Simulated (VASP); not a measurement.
## Geometry relaxation, with input and output: Si (part 1 of 2)

The run: geometry relaxation of Si (P6/mmm, 2 atoms in the cell). Method and program: Kohn-Sham DFT of a periodic cell, r2SCAN with rVV10, VASP PAW PBE potentials, recommended, no spin polarisation (VASP 6.6.1).

The structure was built on a prototype by a generator; it need not be a known phase.

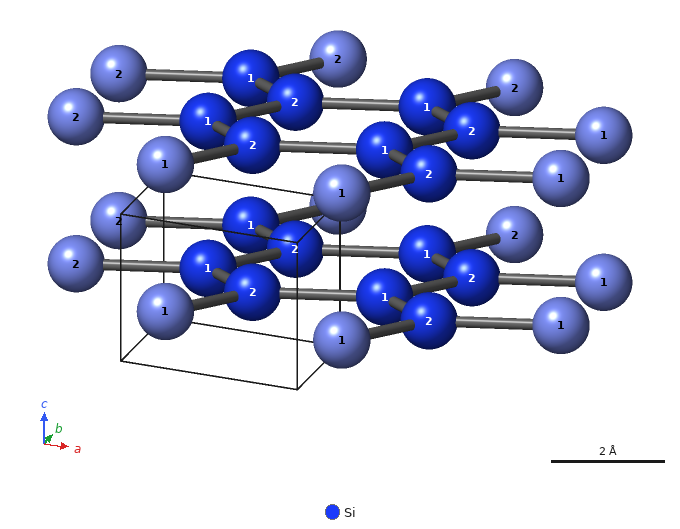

The input geometry (ball-and-stick view of the cell of the calculation, repeated 2 × 2 × 2, seen slightly off an axis; neighbours outside the cell are drawn fainter; atoms are numbered from 1 in the order of the input). Near neighbours in the crystal (not all of them lie inside the picture): Si has 3 Si at 2.38 Å.

Summary:

| quantity | value |
| --- | --- |
| outcome | converged |
| space group (tolerance 0.01 Å) | P6/mmm (191) |
| electrons treated | 8 |
| free energy | −16.4682 eV |
| Fermi energy | 6.386 eV |
| gap on the k-point mesh | none (metallic) |
| pressure | 0.00 GPa |
| final volume | 38.30 Å³ |
| largest force (length of the vector) at the end | under 0.001 eV/Å |
| final cell | a = 4.092 Å, b = 4.092 Å, c = 2.641 Å, α = 90.00°, β = 90.00°, γ = 120.00° |
| hardware | 1 thread of AMD EPYC (Zen 5), 192 GiB of memory available, shared host |
| wall time | 8.6 min |
| peak memory | 0.3 GiB |

INCAR:
```
PREC = Accurate
ENCUT = 600
EDIFF = 1E-7
ISMEAR = 0
SIGMA = 0.05
LREAL = False
LASPH = True
NELM = 100
ALGO = Normal
ISIF = 3
LWAVE = False
LCHARG = False
METAGGA = R2SCAN
LMIXTAU = True
LUSE_VDW = True
IVDW_NL = 2
BPARAM = 11.95
CPARAM = 0.0093
IBRION = 2
NSW = 40
EDIFFG = -0.01
```

KPOINTS:
```
Automatic mesh
0
Gamma
  8 8 10
```

POSCAR:
```
Si
1.0
    4.1209500000      0.0000000000      0.0000000000
   -2.0604700000      3.5688500000      0.0000000000
    0.0000000000      0.0000000000      2.6547900000
Si
2
Direct
    0.3333300000      0.6666700000      0.5000000000
    0.6666700000      0.3333300000      0.5000000000
```

Run as:
```bash
cat potpaw_PBE.64/Si/POTCAR > POTCAR
mpirun -np 1 vasp_std > vasp.out
```

OSZICAR:
```
N       E                     dE             d eps       ncg     rms          rms(c)
DAV:   1     0.340706073528E+01    0.34071E+01   -0.38333E+03  2024   0.942E+02
DAV:   2    -0.173684909279E+02   -0.20776E+02   -0.20087E+02  3008   0.899E+01
DAV:   3    -0.176898903651E+02   -0.32140E+00   -0.31994E+00  2592   0.135E+01
DAV:   4    -0.176917408323E+02   -0.18505E-02   -0.18505E-02  3280   0.108E+00
DAV:   5    -0.176917437916E+02   -0.29594E-05   -0.29594E-05  2696   0.282E-02    0.531E+00
DAV:   6    -0.164688744278E+02    0.12229E+01   -0.12902E-01  2408   0.303E+00    0.359E+00
DAV:   7    -0.166313788035E+02   -0.16250E+00   -0.23534E-01  2016   0.337E+00    0.608E-01
DAV:   8    -0.164622415987E+02    0.16914E+00   -0.57118E-02  2088   0.221E+00    0.272E-01
DAV:   9    -0.164540172289E+02    0.82244E-02   -0.66946E-03  2648   0.935E-01    0.602E-01
DAV:  10    -0.164638521444E+02   -0.98349E-02   -0.18351E-02  2056   0.129E+00    0.577E-02
DAV:  11    -0.164641261241E+02   -0.27398E-03   -0.59519E-04  2824   0.248E-01    0.170E-02
DAV:  12    -0.164641136363E+02    0.12488E-04   -0.12211E-04  2480   0.106E-01    0.162E-02
DAV:  13    -0.164641354130E+02   -0.21777E-04   -0.34967E-06  2928   0.173E-02    0.124E-02
DAV:  14    -0.164641678061E+02   -0.32393E-04   -0.31563E-05  2232   0.539E-02    0.203E-03
DAV:  15    -0.164641680445E+02   -0.23835E-06   -0.63641E-07  2672   0.815E-03    0.151E-03
DAV:  16    -0.164641679317E+02    0.11278E-06   -0.27770E-08  1560   0.160E-03    0.928E-04
DAV:  17    -0.164641678655E+02    0.66173E-07   -0.50766E-08  1608   0.260E-03
   1 F= -.16464168E+02 E0= -.16463465E+02  d E =-.164642E+02
       N       E                     dE             d eps       ncg     rms          rms(c)
DAV:   1    -0.164697309036E+02   -0.55630E-02   -0.19898E-01  2632   0.259E+00    0.458E-01
DAV:   2    -0.164677757393E+02    0.19552E-02   -0.64591E-03  2280   0.572E-01    0.283E-01
DAV:   3    -0.164666515478E+02    0.11242E-02   -0.23407E-03  2208   0.357E-01    0.797E-02
DAV:   4    -0.164669010133E+02   -0.24947E-03   -0.13007E-04  2608   0.917E-02    0.784E-02
DAV:   5    -0.164668156658E+02    0.85348E-04   -0.78435E-05  2064   0.119E-01    0.269E-02
DAV:   6    -0.164669333659E+02   -0.11770E-03   -0.98846E-05  2080   0.132E-01    0.848E-03
DAV:   7    -0.164669388498E+02   -0.54839E-05   -0.82104E-06  2144   0.378E-02    0.150E-03
DAV:   8    -0.164669393783E+02   -0.52856E-06   -0.44095E-07  2400   0.926E-03    0.161E-03
DAV:   9    -0.164669392485E+02    0.12979E-06   -0.54533E-08  1520   0.291E-03    0.459E-04
DAV:  10    -0.164669391702E+02    0.78300E-07   -0.84344E-09  1168   0.149E-03
   2 F= -.16466939E+02 E0= -.16466419E+02  d E =-.277130E-02
       N       E                     dE             d eps       ncg     rms          rms(c)
DAV:   1    -0.164684791984E+02   -0.15399E-02   -0.24361E-02  2536   0.897E-01    0.160E-01
DAV:   2    -0.164682412877E+02    0.23791E-03   -0.84374E-04  2248   0.205E-01    0.990E-02
DAV:   3    -0.164681121683E+02    0.12912E-03   -0.27085E-04  2168   0.124E-01    0.255E-02
DAV:   4    -0.164681403597E+02   -0.28191E-04   -0.18141E-05  2728   0.330E-02    0.262E-02
DAV:   5    -0.164681241544E+02    0.16205E-04   -0.83964E-06  2056   0.382E-02    0.790E-03
DAV:   6    -0.164681374055E+02   -0.13251E-04   -0.11483E-05  2016   0.429E-02    0.267E-03
DAV:   7    -0.164681384254E+02   -0.10199E-05   -0.10312E-06  2128   0.134E-02    0.439E-04
DAV:   8    -0.164681384808E+02   -0.55487E-07   -0.49000E-08  1664   0.316E-03
   3 F= -.16468138E+02 E0= -.16467521E+02  d E =-.397062E-02
       N       E                     dE             d eps       ncg     rms          rms(c)
DAV:   1    -0.164681850637E+02   -0.46638E-04   -0.21315E-03  2456   0.274E-01    0.284E-02
DAV:   2    -0.164681634128E+02    0.21651E-04   -0.62486E-05  2344   0.622E-02    0.167E-02
DAV:   3    -0.164681512918E+02    0.12121E-04   -0.41682E-05  2480   0.424E-02    0.265E-03
DAV:   4    -0.164681519324E+02   -0.64060E-06   -0.25560E-06  2368   0.143E-02    0.172E-03
DAV:   5    -0.164681519601E+02   -0.27694E-07   -0.19577E-07  2296   0.464E-03
   4 F= -.16468152E+02 E0= -.16467522E+02  d E =-.134792E-04
       N       E                     dE             d eps       ncg     rms          rms(c)
DAV:   1    -0.164681659875E+02   -0.14055E-04   -0.30790E-04  2456   0.104E-01    0.110E-02
DAV:   2    -0.164681629610E+02    0.30264E-05   -0.85905E-06  2360   0.230E-02    0.652E-03
DAV:   3    -0.164681611757E+02    0.17853E-05   -0.59360E-06  2520   0.155E-02    0.963E-04
DAV:   4    -0.164681612132E+02   -0.37528E-07   -0.41173E-07  2088   0.575E-03
   5 F= -.16468161E+02 E0= -.16467536E+02  d E =-.227324E-04
```

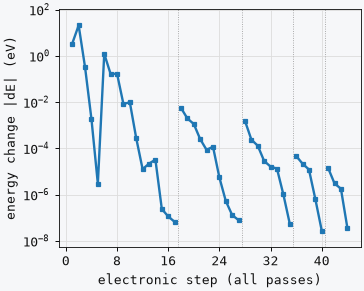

Convergence of the self-consistent field: energy change |dE| against the electronic step. Each stretch between dotted lines is the SCF of one geometry step of a relaxation. The 5 ionic steps take 4 to 17 electronic steps each. The density is held fixed in the first few steps, and dE rises again when its update begins.

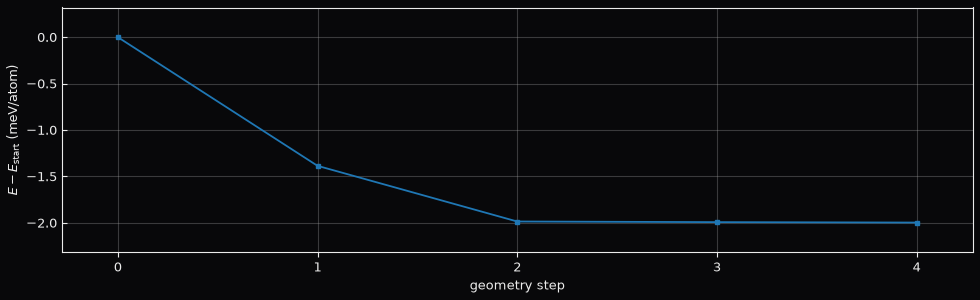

Progress of the relaxation, step by step (steps are counted from 0).

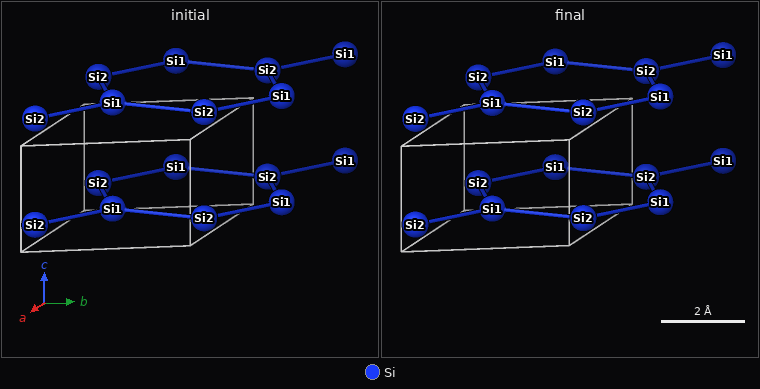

Before (left) and after (right) the relaxation, at one scale (ball-and-stick view of the cell of the calculation, repeated 2 × 2 × 2, seen slightly off an axis). No atom moves by more than 0.005 Å relative to the cell. Cell: a = b 4.121 → 4.092 Å (−0.7 %), c 2.655 → 2.641 Å (−0.5 %). Volume −1.9 %. Distances before and after: Si1–Si2 2.379 → 2.362 Å. The space group stays P6/mmm (No. 191). Over 4 geometry steps the energy falls by 2.0 meV per atom. Largest force component: 0.0004 eV/Å at the start, 0.00016 eV/Å at the end. (Atoms are counted from 1 in the order of the input.)

Parts of OUTCAR:
```
PREC = Accurate
   ENCUT = 600
   EDIFF = 1E-7
   ISMEAR = 0
   LREAL = False
   LASPH = True
   NELM = 100
   ISIF = 3
   METAGGA = R2SCAN
   IVDW_NL = 2
   BPARAM = 11.95
   IBRION = 2
   NSW = 40
   EDIFFG = -0.01

 ion  position               nearest neighbor table
   1  0.333  0.667  0.500-   2 2.38   2 2.38   2 2.38
   2  0.667  0.333  0.500-   1 2.38   1 2.38   1 2.38

  LATTYP: Found a hexagonal cell.
 ALAT       =     4.1209500000
 C/A-ratio  =     0.6442179595

  Lattice vectors:

 A1 = (   4.1209500000,   0.0000000000,   0.0000000000)
 A2 = (  -2.0604700000,   3.5688500000,   0.0000000000)
 A3 = (   0.0000000000,   0.0000000000,   2.6547900000)

Analysis of symmetry for initial positions (statically):
=====================================================================
 Subroutine PRICEL returns:
 Original cell was already a primitive cell.

 Routine SETGRP: Setting up the symmetry group for a
 hexagonal supercell.

 Subroutine GETGRP returns: Found  8 space group operations
 (whereof  8 operations were pure point group operations)
 out of a pool of 24 trial point group operations.

The static configuration has the point symmetry D_2h.

Analysis of symmetry for dynamics (positions and initial velocities):
=====================================================================
 Subroutine PRICEL returns:
 Original cell was already a primitive cell.

 Routine SETGRP: Setting up the symmetry group for a
 hexagonal supercell.

 Subroutine GETGRP returns: Found  8 space group operations
 (whereof  8 operations were pure point group operations)
 out of a pool of 24 trial point group operations.

The dynamic configuration has the point symmetry D_2h.

 Subroutine INISYM returns: Found  8 space group operations
 (whereof  8 operations are pure point group operations),
 and found     1 'primitive' translations

----------------------------------------------------------------------------------------

                                     Primitive cell

  volume of cell :      39.0441

  direct lattice vectors                    reciprocal lattice vectors
     4.120950000  0.000000000  0.000000000     0.242662493  0.140100813  0.000000000
    -2.060470000  3.568850000  0.000000000     0.000000000  0.280202306  0.000000000
     0.000000000  0.000000000  2.654790000     0.000000000  0.000000000  0.376677628

  length of vectors
     4.120950000  4.120949762  2.654790000     0.280202290  0.280202306  0.376677628

  position of ions in fractional coordinates (direct lattice)
     0.333330000  0.666670000  0.500000000
     0.666670000  0.333330000  0.500000000

  ion indices of the primitive-cell ions
   primitive index   ion index
                 1           1
                 2           2

----------------------------------------------------------------------------------------

 KPOINTS: Automatic mesh

Automatic generation of k-mesh.
 Grid dimensions read from file:
 generate k-points for:    8    8   10

 Generating k-lattice:

  Cartesian coordinates                     Fractional coordinates (reciprocal lattice)
     0.030332812  0.017512602  0.000000000     0.125000000  0.000000000  0.000000000
     0.000000000  0.035025288  0.000000000     0.000000000  0.125000000  0.000000000
     0.000000000  0.000000000  0.037667763     0.000000000  0.000000000  0.100000000

  Length of vectors
     0.035025286  0.035025288  0.037667763

  Shift w.r.t. Gamma in fractional coordinates (k-lattice)
     0.000000000  0.000000000  0.000000000

 Subroutine IBZKPT returns following result:
 ===========================================

 Found    126 irreducible k-points:

 Following reciprocal coordinates:
            Coordinates               Weight
  0.000000  0.000000  0.000000      1.000000
  0.125000  0.000000  0.000000      4.000000
 -0.125000  0.125000  0.000000      2.000000
  0.250000  0.000000  0.000000      4.000000
 -0.250000  0.250000  0.000000      2.000000
  0.375000  0.000000  0.000000      4.000000
 -0.375000  0.375000  0.000000      2.000000
  0.500000  0.000000  0.000000      2.000000
  0.500000  0.500000  0.000000      1.000000
  0.125000  0.125000  0.000000      2.000000
 -0.125000  0.250000  0.000000      4.000000
  0.250000  0.125000  0.000000      4.000000
 -0.125000  0.375000  0.000000      4.000000
 -0.375000  0.250000  0.000000      4.000000
  0.375000  0.125000  0.000000      4.000000
 -0.125000  0.500000  0.000000      4.000000
  0.500000  0.375000  0.000000      4.000000
  0.250000  0.250000  0.000000      2.000000
 -0.250000  0.500000  0.000000      4.000000
  0.375000  0.250000  0.000000      4.000000
  0.375000  0.375000  0.000000      2.000000
  0.000000  0.000000  0.100000      2.000000
  0.125000  0.000000  0.100000      8.000000
 -0.125000  0.125000  0.100000      4.000000
 [... further k-points ...]
   k-points           NKPTS =    126   k-points in BZ     NKDIM =    126   number of bands    NBANDS=      8
   number of dos      NEDOS =    301   number of ions     NIONS =      2
   total plane-waves  NPLWV =  31104
   dimension x,y,z NGX =    36 NGY =   36 NGZ =   24
   dimension x,y,z NGXF=    72 NGYF=   72 NGZF=   48
   ions per type =               2
   NGX,Y,Z   is equivalent  to a cutoff of  14.52, 14.52, 15.03 a.u.
   NGXF,Y,Z  is equivalent  to a cutoff of  29.05, 29.05, 30.06 a.u.
 SYSTEM =  unknown system
   PREC   = accura    normal or accurate (medium, high low for compatibility)
   ISTART =      0    job   : 0-new  1-cont  2-samecut
   ICHARG =      2    charge: 1-file 2-atom 10-const
   ISPIN  =      1    spin polarized calculation?
   LNONCOLLINEAR =      F non collinear calculations
   LSORBIT =      F    spin-orbit coupling
   LASPH  =      T    aspherical Exc in radial PAW
   ENCUT  =  600.0 eV  44.10 Ry    6.64 a.u.   8.23  8.23  5.30*2*pi/ulx,y,z
   NELM   =    100;   NELMIN=  2; NELMDL= -5     # of ELM steps
   EDIFF  = 0.1E-06   stopping-criterion for ELM
   LREAL  =      F    real-space projection
   EDIFFG = -.1E-01   stopping-criterion for IOM
   NSW    =     40    number of steps for IOM
   IBRION =      2    ionic relax: 0-MD 1-quasi-New 2-CG
   NFREE  =      1    steps in history (QN), initial steepest desc. (CG)
   ISIF   =      3    stress and relaxation
   ISYM   =      2    0-nonsym 1-usesym 2-fastsym
   POTIM  = 0.5000    time-step for ionic-motion
   TEBEG  =    0.0;   TEEND  =   0.0 temperature during run
   PSTRESS=    0.0 pullay stress
   NELECT =       8.0000    total number of electrons
   NUPDOWN=      -1.0000    fix difference up-down
   EMIN   =  10.00;   EMAX   =-10.00  energy-range for DOS
   EFERMI =   0.00;   METHOD = LEGACY
   ISMEAR =     0;   SIGMA  =   0.05  broadening in eV -4-tet -1-fermi 0-gaus
   EFERMI_NEDOS =   21; number of points for ismear=-14 and -15
   IALGO  =     38    algorithm
   IMIX   =      4    mixing-type and parameters
     AMIX     =   0.40;   BMIX     =  1.00
     AMIX_MAG =   1.60;   BMIX_MAG =  1.00
  volume/ion in A,a.u.               =      19.52       131.74
  Fermi-wavevector in a.u.,A,eV,Ry     =   0.965131  1.823833 12.673523  0.931478
  Thomas-Fermi vector in A             =   2.094821
   LORBIT       =      0    0 simple, 1 ext, 2 COOP (PROOUT), +10 PAW based schemes
   METAGGA = R2SCAN    functional components
   LHFCALC =     F    Hartree Fock is set to
   AEXX    =    0.0000 exact exchange contribution
   IVDW_NL    =     2    kernel type
   BPARAM     =11.9500
   IVDW    =     0    specifies the selected vdW correction
   LEPSILON=     F    determine dielectric tensor
   LRPA    =     F    only Hartree local field effects (RPA)
 conjugate gradient relaxation of ions
 non-spin polarized calculation
 Gauss-broadening in eV      SIGMA  =   0.05
  energy-cutoff  :      600.00
  volume of cell :       39.04
 maximum number of plane-waves:      1330
 NGX is ok and might be reduce to    36
   NGX = 17   NGY = 17   NGZ = 11
```
